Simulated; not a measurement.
# Effective band structure of MgMnBr4 (Mg on 50 % of the Mn sites, one arrangement)

How much of the parent's band structure survives the second element in MgMnBr4 (Mg on 50 % of the Mn sites, one arrangement)?

Method: DFT, PBEsol, plane-wave PAW, default files, scalar-relativistic.

The structure was built from a prototype and need not be the compound's stable phase.

In doubt: warnings of the run leave room for a lower electronic state, so energies may not be the lowest and differences between runs may mislead.

**1. Set-up**

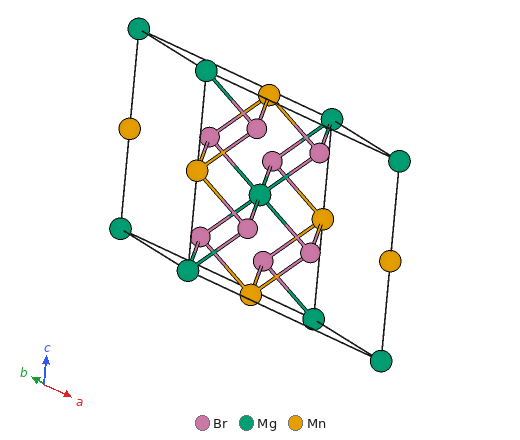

The cell as given, slightly off an axis (bromine pink, magnesium teal, manganese orange). Bonds to atoms that aren't drawn are left out. Some periodic images of atoms are drawn too.

**2. Relaxation**

Atoms near a foreign or missing neighbour move off the ideal sites, so they are relaxed first.

File input.yaml:

```yaml
crystal:
  lattice:
    - [-1.906875, 3.3028043837, -6.23375]
    - [-1.906875, 3.3028043837, 6.23375]
    - [7.6275, 0.0, 0.0]
  atoms:
    - { symbol: Br, position: [0.7916666666, 0.5416666666, 0.3333333334] }
    - { symbol: Br, position: [0.2916666666, 0.0416666666, 0.3333333334] }
    - { symbol: Br, position: [0.7916666666, 0.5416666666, 0.8333333333] }
    - { symbol: Br, position: [0.2916666666, 0.0416666666, 0.8333333333] }
    - { symbol: Br, position: [0.2083333333, 0.4583333334, 0.1666666666] }
    - { symbol: Br, position: [0.7083333333, 0.9583333334, 0.1666666666] }
    - { symbol: Br, position: [0.2083333333, 0.4583333334, 0.6666666666] }
    - { symbol: Br, position: [0.7083333333, 0.9583333334, 0.6666666666] }
    - { symbol: Mg, position: [0.0, 0.0, 0.0] }
    - { symbol: Mn, position: [0.5, 0.5, 0.0], spin: 4.0 }
    - { symbol: Mn, position: [0.0, 0.0, 0.5], spin: 4.0 }
    - { symbol: Mg, position: [0.5, 0.5, 0.5] }
magnetization:
  spin_polarized: true
kpoints:
  mp_grid: { grid: [4, 4, 4] }
scf:
  occupations: { method: fermi_dirac, width: 0.02 }
  n_extra_bands: 11
hamiltonian:
  xc: pbesol
  pseudopotentials: { kind: paw }
output:
  forces: true
relax:
  f_tol: 0.04
  max_steps: 40
```

Started as:

```sh
$ dft run input.yaml --threads 4 --pin off --max-ram 12288MiB --backend cpu --events-out ev --progress --plain --runs-dir out
```

Numbers of over 12 decimals in the logs are rounded to 6 here.

The log of the run:

```text
Warning: the band count 64 (scf.n_extra_bands) hosts the net moment |M| = 8.0000 μB (N_el = 106) but caps the reachable moment at 2·n_bands − N_el = 22.0000 μB, below the 69 bands that the automatic rule leaves for it — a moment growing past the seed, or the majority channel's smearing tail, pins there with fewer empty majority states than that count leaves; raise or omit scf.n_extra_bands unless the cap is intended
scf.n_extra_bands = 11 over 53 filled bands (N_el = 106.0): the run solves 64 bands
Engine: dft, aarch64-unknown-linux-gnu
Pseudopotentials: kind: paw
Pseudopotential: Br, paw, valence charge 7, recommended cutoff 420 eV (normal), Br.paw
Pseudopotential: Mg, paw, valence charge 10, recommended cutoff 420 eV (normal), Mg.paw
Pseudopotential: Mn, paw, valence charge 15, recommended cutoff 420 eV (normal), Mn.paw
Functional definition: PBEsol
  exchange = pbesol_x
  correlation = pbesol_c
Crystal: 12 atoms, lattice volume = 314.083 Å³
Basis set: ecut = 420 eV, 6127 PW (Γ), exchange–correlation on 100×100×108 points (8 copies of the dense FFT grid, shifted against one another)
Bands: 64, of which v1, the nominal top of the filled ones, is band 53 counted from 1 (52 counted from 0)
Symmetry: 4 space group operations
Space group: C2/m (ITA 12), of the structure as read, at distance tolerance 6.8e-5 Å
Magnetic group: BNS 12.58 (UNI 65), of the structure as read, at distance tolerance 6.8e-5 Å
k-points: 36 of 64
Non-local potential: Br, projectors of the file, l = 0: 2, l = 1: 2, l = 2: 2
Non-local potential: Mg, projectors of the file, l = 0: 3, l = 1: 2, l = 2: 1
Non-local potential: Mn, projectors of the file, l = 0: 3, l = 1: 2, l = 2: 3, l = 3: 1
PAW form: soft (Blöchl's): semilocal exchange-correlation on the pseudo side does not see the compensation charge
PAW frozen core: Br, regenerated for the run's functional, and the local potential with it (the file was generated under x = pbe(κ = 0.804, μ = 0.219515), c = pbe(β = 0.066725))
PAW frozen core: Mg, regenerated for the run's functional, and the local potential with it (the file was generated under x = pbe(κ = 0.804, μ = 0.219515), c = pbe(β = 0.066725))
PAW frozen core: Mn, regenerated for the run's functional, and the local potential with it (the file was generated under x = pbe(κ = 0.804, μ = 0.219515), c = pbe(β = 0.066725))
PAW one-centre angular grid: Br, 110 points (default); XC on 64 Gauss nodes
PAW one-centre angular grid: Mg, 110 points (default); XC on 64 Gauss nodes
PAW one-centre angular grid: Mn, 590 points (default); XC on 64 Gauss nodes
Initial density: superposition of atomic densities (chi_scale 0.1, normalization cell, long waves kept (reshape's long-wave potential 0.18 eV rms))
Starting moments: Σ|m| = 8 μB on 2 of 12 sites
Initial wavefunctions: pseudopotential atomic-orbital guess
Functional: x = pbesol(κ = 0.804, μ = 0.123457), c = pbesol(β = 0.046)
SCF iter   1: F=—  HF=-33473.784108 eV  |F-HF|=—  |Δ(HF+E_count)|=         —  Δρ=7.08e-2 (↑7.08e-2 ↓5.83e-2)  dr2=7.93e1  dr2_m=3.09e-1  M=8.971 μB ∫|m|=8.976 μB  β_m=0.30  ethr=3.10e-3  ⟨swp⟩=9.8  Hψ=21682  notcnv=0
Mixer restart at iter 1: flushing history
preconditioner: auto → Kerker (q_TF=auto, 2.277 Å⁻¹)  [metal: Δε(μ)=0.002 eV  Ē_g=7.798 eV  σ=0.020 eV  W_gap=0.03  n_scr=70 (ndim 8)  ℏωp=18.0 eV  f_vac=0.018  D(μ)=17.09/eV (n_scr^D=162)]
spin=Collinear: Kerker preconditioning applied to the charge; magnetization (m = ρ↑ − ρ↓) channel mixes plain (no charge-response kernel on spin).
SCF iter   2: F=—  HF=-33469.256375 eV  |F-HF|=—  |Δ(HF+E_count)|=    4.53e0  Δρ=3.31e-2 (↑3.31e-2 ↓1.67e-2)  dr2=1.73e1  dr2_m=6.60e-1  M=9.950 μB ∫|m|=9.956 μB  β_m=0.37  ethr=3.10e-3  ⟨swp⟩=3.0  Hψ=11089  notcnv=0  defer=288
preconditioner: auto → Resta (q_TF=auto, 2.277 Å⁻¹)  ε∞=5.9  [insulator: Δε(μ)=0.054 eV  Ē_g=8.117 eV  σ=0.020 eV  W_gap=0.58  n_scr=70 (ndim 8)  ℏωp=18.0 eV  f_vac=0.013  D(μ)=2.21/eV (n_scr^D=12)  ε∞_Penn≈5.9]
spin=Collinear: Resta preconditioning applied to the charge; magnetization (m = ρ↑ − ρ↓) channel mixes plain (no charge-response kernel on spin).
SCF iter   3: F=—  HF=-33466.953433 eV  |F-HF|=—  |Δ(HF+E_count)|=    2.30e0  Δρ=1.35e-2 (↑1.35e-2 ↓1.16e-2)  dr2=3.35e0  dr2_m=2.44e-1  M=10.000 μB ∫|m|=10.009 μB  β_m=0.55  ethr=3.10e-3  ⟨swp⟩=2.9  Hψ=7825  notcnv=0  defer=287
SCF iter   4: F=—  HF=-33466.285815 eV  |F-HF|=—  |Δ(HF+E_count)|=   6.68e-1  Δρ=7.80e-3 (↑2.86e-3 ↓7.80e-3)  dr2=2.84e-1  dr2_m=3.02e-2  M=10.000 μB ∫|m|=10.014 μB  β_m=0.78  ethr=3.10e-3  ⟨swp⟩=3.0  Hψ=7739  notcnv=0  defer=287
SCF iter   5: F=—  HF=-33466.484888 eV  |F-HF|=—  |Δ(HF+E_count)|=         —  Δρ=2.96e-3 (↑9.44e-4 ↓2.96e-3)  dr2=3.72e-2  dr2_m=9.33e-3  M=10.000 μB ∫|m|=10.013 μB  β_m=0.78  ethr=2.68e-4  ⟨swp⟩=3.0  Hψ=8887  notcnv=0  defer=287
Mixer restart at iter 5: flushing history
SCF iter   6: F=—  HF=-33466.486413 eV  |F-HF|=—  |Δ(HF+E_count)|=   1.53e-3  Δρ=2.12e-3 (↑2.12e-3 ↓4.71e-4)  dr2=7.87e-3  dr2_m=3.48e-3  M=10.000 μB ∫|m|=10.012 μB  β_m=0.83  ethr=3.51e-5  ⟨swp⟩=2.9  Hψ=9542  notcnv=0  defer=287
SCF iter   7: F=—  HF=-33466.486333 eV  |F-HF|=—  |Δ(HF+E_count)|=   7.98e-5  Δρ=8.34e-4 (↑8.34e-4 ↓4.40e-4)  dr2=4.01e-3  dr2_m=1.47e-4  M=10.000 μB ∫|m|=10.013 μB  β_m=0.71  ethr=7.43e-6  ⟨swp⟩=2.5  Hψ=9320  notcnv=0  defer=287
SCF iter   8: F=—  HF=-33466.484934 eV  |F-HF|=—  |Δ(HF+E_count)|=   1.40e-3  Δρ=1.39e-4 (↑1.23e-4 ↓1.39e-4)  dr2=3.49e-4  dr2_m=1.88e-6  M=10.000 μB ∫|m|=10.012 μB  β_m=0.86  ethr=3.78e-6  ⟨swp⟩=2.0  Hψ=8899  notcnv=0  defer=287
SCF iter   9: F=—  HF=-33466.485238 eV  |F-HF|=—  |Δ(HF+E_count)|=   3.05e-4  Δρ=4.64e-5 (↑4.54e-5 ↓4.64e-5)  dr2=3.56e-5  dr2_m=1.84e-7  M=10.000 μB ∫|m|=10.012 μB  β_m=0.93  ethr=3.29e-7  ⟨swp⟩=2.0  Hψ=7064  notcnv=0  defer=287
SCF iter  10: F=-33466.485282 eV  HF=-33466.485282 eV  |F-HF|=2.15e-7  |Δ(HF+E_count)|=   4.36e-5  Δρ=2.26e-5 (↑1.64e-5 ↓2.26e-5)  dr2=4.51e-6  dr2_m=7.12e-8  M=10.000 μB ∫|m|=10.012 μB  ethr=3.36e-8  ⟨swp⟩=2.0  Hψ=15048  notcnv=0
SCF 1 converged in 10 iterations: F = -33466.485282 eV  dr2 = 4.51e-6
  greatest PAW one-centre occupation: 1.004 electrons in one spin orbital (limit 2), on the Mn atom at site 10 (counted from 0), in its partial waves of l = 1
relax step   1: F+E_penalty+E_count = -33466.48528178 eV  Δ(F+E_penalty+E_count) = +0.000e0 eV  max|allowed force component| = 4.165e-1 eV/Å  Δτ_max = 0.0000 Å  (10 SCF iters, dr2 threshold 4.00e-5 eV, accepted)
Initial density: handed on by an earlier stage of this run
Starting moments: Σ|m| = 8 μB on 2 of 12 sites; this step starts from the density that it was given
[...]
SCF iter   3: F=—  HF=-33466.463064 eV  |F-HF|=—  |Δ(HF+E_count)|=   1.05e-2  Δρ=6.98e-4 (↑6.98e-4 ↓6.50e-4)  dr2=3.03e-3  dr2_m=8.71e-4  M=10.000 μB ∫|m|=10.010 μB  β_m=0.75  ethr=3.52e-5  ⟨swp⟩=2.4  Hψ=7347  notcnv=0  defer=278
SCF iter   4: F=—  HF=-33466.464719 eV  |F-HF|=—  |Δ(HF+E_count)|=   1.66e-3  Δρ=4.19e-4 (↑1.59e-4 ↓4.19e-4)  dr2=1.22e-3  dr2_m=1.43e-4  M=10.000 μB ∫|m|=10.010 μB  β_m=0.87  ethr=2.86e-6  ⟨swp⟩=2.3  Hψ=7312  notcnv=0  defer=278
SCF iter   5: F=—  HF=-33466.465335 eV  |F-HF|=—  |Δ(HF+E_count)|=   6.16e-4  Δρ=1.96e-4 (↑1.96e-4 ↓8.21e-5)  dr2=2.04e-4  dr2_m=1.17e-5  M=10.000 μB ∫|m|=10.010 μB  β_m=0.93  ethr=1.15e-6  ⟨swp⟩=2.0  Hψ=8647  notcnv=0  defer=278
SCF iter   6: F=—  HF=-33466.465392 eV  |F-HF|=—  |Δ(HF+E_count)|=   5.70e-5  Δρ=3.48e-5 (↑1.47e-5 ↓3.48e-5)  dr2=6.26e-6  dr2_m=6.90e-7  M=10.000 μB ∫|m|=10.010 μB  β_m=0.97  ethr=1.92e-7  ⟨swp⟩=2.0  Hψ=8496  notcnv=0  defer=278
SCF iter   7: F=-33466.465402 eV  HF=-33466.465405 eV  |F-HF|=2.24e-6  |Δ(HF+E_count)|=   1.24e-5  Δρ=2.17e-5 (↑5.32e-6 ↓2.17e-5)  dr2=3.82e-6  dr2_m=2.98e-7  M=10.000 μB ∫|m|=10.010 μB  ethr=5.91e-9  ⟨swp⟩=2.1  Hψ=15735  notcnv=0
SCF 2 converged in 7 iterations: F = -33466.465402 eV  dr2 = 3.82e-6
relax step   2: F+E_penalty+E_count = -33466.46540240 eV  Δ(F+E_penalty+E_count) = +1.988e-2 eV  max|allowed force component| = 4.850e-1 eV/Å  Δτ_max = 0.1399 Å  (7 SCF iters, dr2 threshold 1.08e-5 eV, rejected (line search))
SCF iter   1: F=—  HF=-33466.593961 eV  |F-HF|=—  |Δ(HF+E_count)|=         —  Δρ=1.17e-3 (↑1.09e-3 ↓1.17e-3)  dr2=2.34e-2  dr2_m=4.76e-4  M=10.000 μB ∫|m|=10.012 μB  β_m=0.65  ethr=1.83e-4  ⟨swp⟩=5.6  Hψ=12373  notcnv=0  defer=281
preconditioner: auto → Resta (q_TF=auto, 2.277 Å⁻¹)  ε∞=4.9  [insulator: Δε(μ)=1.503 eV  Ē_g=9.136 eV  σ=0.020 eV  W_gap=1.00  n_scr=70 (ndim 8)  ℏωp=18.0 eV  f_vac=0.041  D(μ)=0.00/eV (n_scr^D=0)  ε∞_Penn≈4.9]
spin=Collinear: Resta preconditioning applied to the charge; magnetization (m = ρ↑ − ρ↓) channel mixes plain (no charge-response kernel on spin).
SCF iter   2: F=—  HF=-33466.590541 eV  |F-HF|=—  |Δ(HF+E_count)|=   3.42e-3  Δρ=6.30e-4 (↑4.17e-4 ↓6.30e-4)  dr2=3.69e-3  dr2_m=1.10e-4  M=10.000 μB ∫|m|=10.011 μB  β_m=0.58  ethr=2.21e-5  ⟨swp⟩=2.3  Hψ=8042  notcnv=0  defer=281
SCF iter   3: F=—  HF=-33466.593972 eV  |F-HF|=—  |Δ(HF+E_count)|=   3.43e-3  Δρ=3.91e-4 (↑3.87e-4 ↓3.91e-4)  dr2=9.69e-4  dr2_m=2.79e-4  M=10.000 μB ∫|m|=10.011 μB  β_m=0.73  ethr=3.48e-6  ⟨swp⟩=2.0  Hψ=8548  notcnv=0  defer=281
SCF iter   4: F=—  HF=-33466.595013 eV  |F-HF|=—  |Δ(HF+E_count)|=   1.04e-3  Δρ=2.42e-4 (↑8.19e-5 ↓2.42e-4)  dr2=3.76e-4  dr2_m=4.87e-5  M=10.000 μB ∫|m|=10.011 μB  β_m=0.87  ethr=9.14e-7  ⟨swp⟩=2.6  Hψ=7718  notcnv=0  defer=281
SCF iter   5: F=—  HF=-33466.595174 eV  |F-HF|=—  |Δ(HF+E_count)|=   1.61e-4  Δρ=9.27e-5 (↑9.27e-5 ↓4.43e-5)  dr2=3.47e-5  dr2_m=2.24e-6  M=10.000 μB ∫|m|=10.011 μB  β_m=0.86  ethr=3.55e-7  ⟨swp⟩=2.0  Hψ=8499  notcnv=0  defer=281
SCF iter   6: F=—  HF=-33466.595204 eV  |F-HF|=—  |Δ(HF+E_count)|=   2.99e-5  Δρ=2.13e-5 (↑1.25e-5 ↓2.13e-5)  dr2=3.95e-6  dr2_m=1.01e-7  M=10.000 μB ∫|m|=10.011 μB  β_m=0.93  ethr=3.28e-8  ⟨swp⟩=2.1  Hψ=7966  notcnv=0  defer=281
SCF iter   7: F=—  HF=-33466.595208 eV  |F-HF|=—  |Δ(HF+E_count)|=   4.72e-6  Δρ=4.11e-6 (↑4.11e-6 ↓3.54e-6)  dr2=1.41e-7  dr2_m=2.56e-8  M=10.000 μB ∫|m|=10.011 μB  β_m=0.97  ethr=3.72e-9  ⟨swp⟩=2.0  Hψ=8122  notcnv=0  defer=281
SCF iter   8: F=—  HF=-33466.595209 eV  |F-HF|=—  |Δ(HF+E_count)|=   1.87e-7  Δρ=6.13e-7 (↑6.13e-7 ↓4.33e-7)  dr2=5.35e-9  dr2_m=2.71e-10  M=10.000 μB ∫|m|=10.011 μB  β_m=0.97  ethr=1.33e-10  ⟨swp⟩=2.0  Hψ=6729  notcnv=0  defer=281
SCF iter   9: F=-33466.595209 eV  HF=-33466.595209 eV  |F-HF|=7.93e-10  |Δ(HF+E_count)|=   5.52e-9  Δρ=2.89e-7 (↑2.89e-7 ↓1.54e-7)  dr2=5.91e-10  dr2_m=6.32e-11  M=10.000 μB ∫|m|=10.011 μB  ethr=5.04e-12  ⟨swp⟩=1.2  Hψ=12084  notcnv=0
SCF 3 converged in 9 iterations: F = -33466.595209 eV  dr2 = 5.91e-10
relax step   3: F+E_penalty+E_count = -33466.59520866 eV  Δ(F+E_penalty+E_count) = -1.099e-1 eV  max|allowed force component| = 9.029e-3 eV/Å  Δτ_max = 0.0682 Å  (9 SCF iters, accepted)
WARN: an SCF from antiferromagnetic starting moments (0.00, 0.00, 0.00, 0.00, 0.00, 0.00, 0.00, 0.00, 0.00, -4.46, 4.46, 0.00 Bohr magnetons, atom by atom) was not made, by what the run has read of turns of its moments that order reads lower: the deck asks for what bars it, or types moments that do (magnetization.spin_polarized, in the input reference, names some of the keys), or the run goes by scf.lower_state_search: light, the default, which as a rule tries one only behind a close that has lost an order of both signs, or on which an open d or half-filled 4f shell of a PAW file has lost a moment that was set nearer to Hund's than to what is left; [rest of the remark cut]
SCF converged after 9 iterations
Magnetization: 10.0000 μB (58.0000 up, 48.0000 down)
Absolute magnetization: 10.0090 μB (∫|ρ↑−ρ↓|, with the PAW one-centre terms)
Spin contamination: 0.0155 ħ² per cell (⟨S²⟩ above its minimum at these occupations)
Per-site moments (μB) at R_I (Å): [(0.075794, 1.095287), (0.039874, 1.094903), (0.039874, 1.094903), (0.075794, 1.095287), (0.039874, 1.094903), (0.075794, 1.095287), (0.075794, 1.095287), (0.039874, 1.094903), (0.00628971, 1.098686), (4.367095, 1.094903), (4.367095, 1.094903), (0.00628971, 1.098686)]
Free energy (F): -33466.595209 eV
Harris-Foulkes:  -33466.595209 eV  (|F-HF|=7.93e-10)
Internal energy: -33466.595209 eV  (E = F + TS)
E sigma→0 (E₀):  -33466.595209 eV
Fermi energy:    5.391830 eV
--- Per-component energies (eV) ---
  E_band       = -1596.823601
  E_kinetic    = 1819.951919
  E_local      = -12168.092246  (includes V_loc(G=0)·N_el)
  E_nonlocal   = 1268.086068
  E_hartree    = 4719.777847
  E_xc         = -2370.383344
  E_vxc        = -1188.688250  (∫ρ·V_xc dr)
  E_paw        = -20742.864080  (= ΣΔE_a)
  E_vpaw       = -767.634743  (= ΣTr[D̂ρ^β])
  E_aug_tail   = -0.000034  (compensation charges beyond the density's cutoff)
  E_ewald      = -5994.266528
  E_core_change = 1.195188  (= ΣΔE_core)
  E_smearing   = -0.000000  (= −TS)
  E_closure    = -0.000000  (closes the sum)
  Σ components = -33466.595209   (vs F -33466.595209, Δ=0.00e0)
--- Forces (eV/Å), atoms counted from 1 ---
  atom   1  Br     0.00638147    -0.00368389    -0.00460774
  atom   2  Br    -0.00902943     0.00521335    -0.00097363
  atom   3  Br    -0.00902943     0.00521335    -0.00097363
  atom   4  Br     0.00638147    -0.00368389    -0.00460774
  atom   5  Br     0.00902943    -0.00521335     0.00097363
  atom   6  Br    -0.00638147     0.00368389     0.00460774
  atom   7  Br    -0.00638147     0.00368389     0.00460774
  atom   8  Br     0.00902943    -0.00521335     0.00097363
  atom   9  Mg     0.00000000     0.00000000    -0.00000000
  atom  10  Mn     0.00000000     0.00000000     0.00000000
  atom  11  Mn    -0.00000000     0.00000000     0.00000000
  atom  12  Mg     0.00000000     0.00000000     0.00000000
  max |Σ_I F_I| component: 3.47e-18 eV/Å
--- Relaxed structure (3 steps of the walk, 2 accepted, 0 SCFs on fresh bases) ---
  F+E_penalty+E_count = -33466.59520866 eV   max|allowed force component| = 9.029e-3 eV/Å
  atoms:
    - { symbol: Br, position: [0.786960, 0.547798, 0.332621] }
    - { symbol: Br, position: [0.285874, 0.046342, 0.333892] }
    - { symbol: Br, position: [0.785874, 0.546342, 0.833892] }
    - { symbol: Br, position: [0.286960, 0.047798, 0.832621] }
    - { symbol: Br, position: [0.214126, 0.453658, 0.166108] }
    - { symbol: Br, position: [0.713040, 0.952202, 0.167379] }
    - { symbol: Br, position: [0.213040, 0.452202, 0.667379] }
    - { symbol: Br, position: [0.714126, 0.953658, 0.666108] }
    - { symbol: Mg, position: [5.858757987843369e-18, -1.091731181187016e-19, 0] }
    - { symbol: Mn, position: [0.5, 0.5, -5.551115123125783e-17] }
    - { symbol: Mn, position: [5.858757987843369e-18, -1.091731181187016e-19, 0.500000] }
    - { symbol: Mg, position: [0.5, 0.5, 0.5] }
```

Run time: 60 s. Hardware: 4 threads of Arm Neoverse V2, shared host; peak memory 1.5 GiB.

The steps of the relaxation:

```tsv
step	energy less that of the first step (eV)	largest force component (eV/Å)
1	0.0000	0.4165
2	0.0199	0.4850
3	-0.1099	0.0090
```

Relaxation step 2 was tried and not accepted.

The run keeps the 4 symmetry operations that it works with, so distortions that break them were not tested.

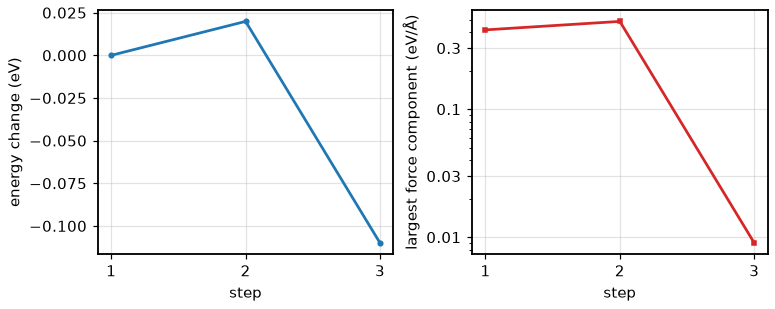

Energy and largest force along the relaxation.

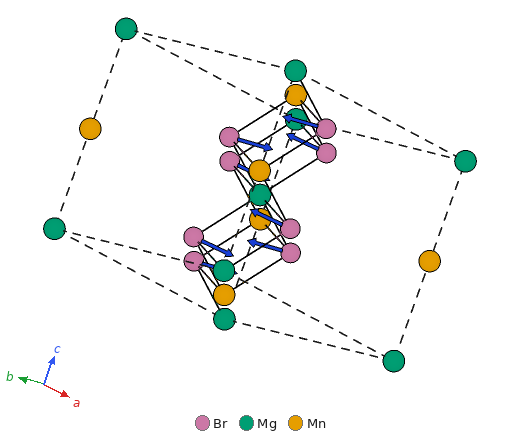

Displacements in the relaxation, exaggerated; the longest in the cell stands for 0.07 Å. Bonds to atoms that aren't drawn are left out. Some periodic images of atoms are drawn too.

The atoms that moved most (Å):

```tsv
atom	dx	dy	dz	length
Br7	0.008	-0.005	-0.068	0.068
Br6	0.008	-0.005	-0.068	0.068
Br1	-0.008	0.005	0.068	0.068
Br4	-0.008	0.005	0.068	0.068
Br5	-0.006	0.004	-0.065	0.066
Br8	-0.006	0.004	-0.065	0.066
Br3	0.006	-0.004	0.065	0.066
Br2	0.006	-0.004	0.065	0.066
```

This step gave:

```
free energy            : -33466.5952 eV
Fermi energy           : 5.392 eV
gap by band count      : 1.555 eV
magnetization          : 10 μB
absolute magnetization : 10.01 μB
symmetry operations    : 4
```

The relaxation ends 9.2 meV an atom lower, with a largest force component of 0.0090 eV/Å.

[end of part 1 of 3]

[Logs are printed without paths, hosts, clocks, repeated set-up lines and the standing remarks that a program may print on its own settings, such as how far it seeks lower states.]

[Hosts, paths, dates, database ids (printed as entryN), source tags and the programs' standing remarks are cut or masked in the printed files.]

[Maps of the electrostatic potential energy from the program leave out the sawtooth potential of an applied field or a dipole correction, so their vacuum need not be flat; work functions include it.]
